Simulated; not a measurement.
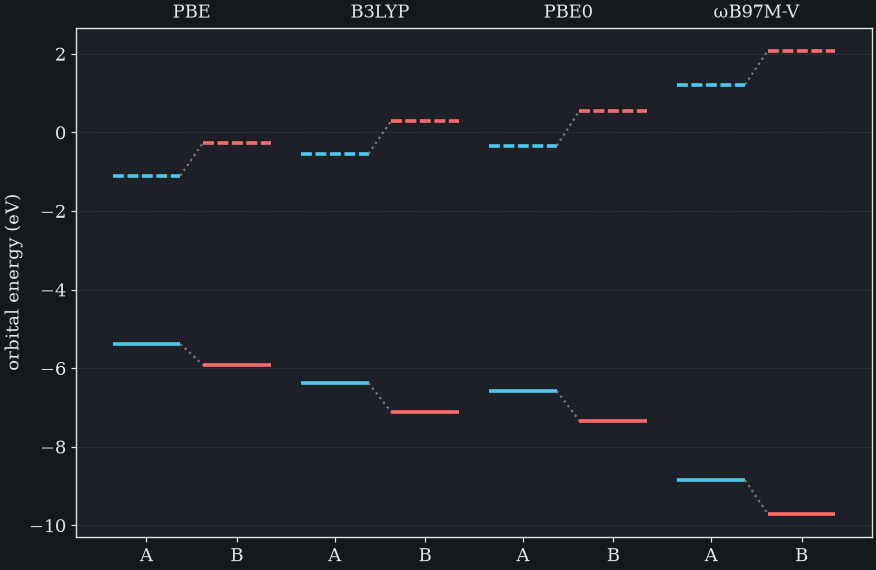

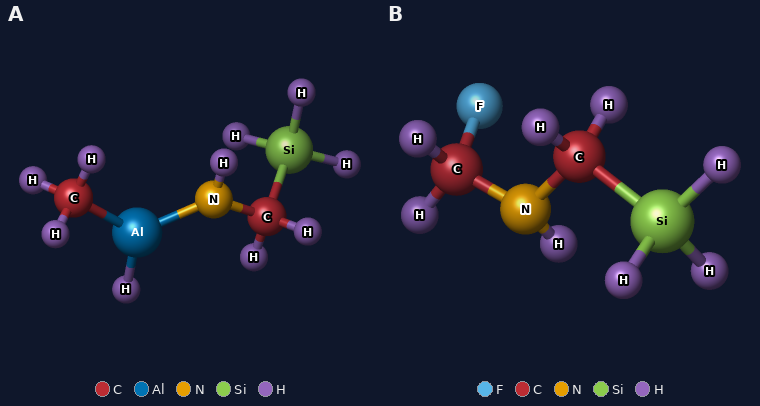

One change: A, C₂H₁₀AlNSi (SMILES [CH3][AlH][NH]C[SiH3]), becomes B, C₂H₈FNSi (SMILES FCNC[SiH3]). CH₄Al (bound through Al) on N is replaced by CH₂F (bound through C). HOMO (solid) and LUMO (dashed) computed in def2-TZVPP at PBE0-D4/def2-TZVP geometries, both minima by their frequencies, gas phase. Empty levels above zero depend strongly on the basis.

What does the change do to HOMO and LUMO?

PBE: the HOMO falls by 0.53 eV, the LUMO rises by 0.83 eV, and the separation goes from 4.28 to 5.65 eV. B3LYP: the HOMO falls by 0.74 eV, the LUMO rises by 0.84 eV, and the separation goes from 5.84 to 7.42 eV. PBE0: the HOMO falls by 0.76 eV, the LUMO rises by 0.89 eV, and the separation goes from 6.24 to 7.89 eV. ωB97M-V: the HOMO falls by 0.85 eV, the LUMO rises by 0.86 eV, and the separation goes from 10.07 to 11.78 eV.

Do the functionals agree on the effect?

They agree on the direction for both levels; the HOMO shift lies between −0.85 and −0.53 eV and the LUMO shift between 0.83 and 0.89 eV, while the separations themselves differ by up to 6.1 eV between functionals.

Known limits of this run: one conformer of each flexible molecule.
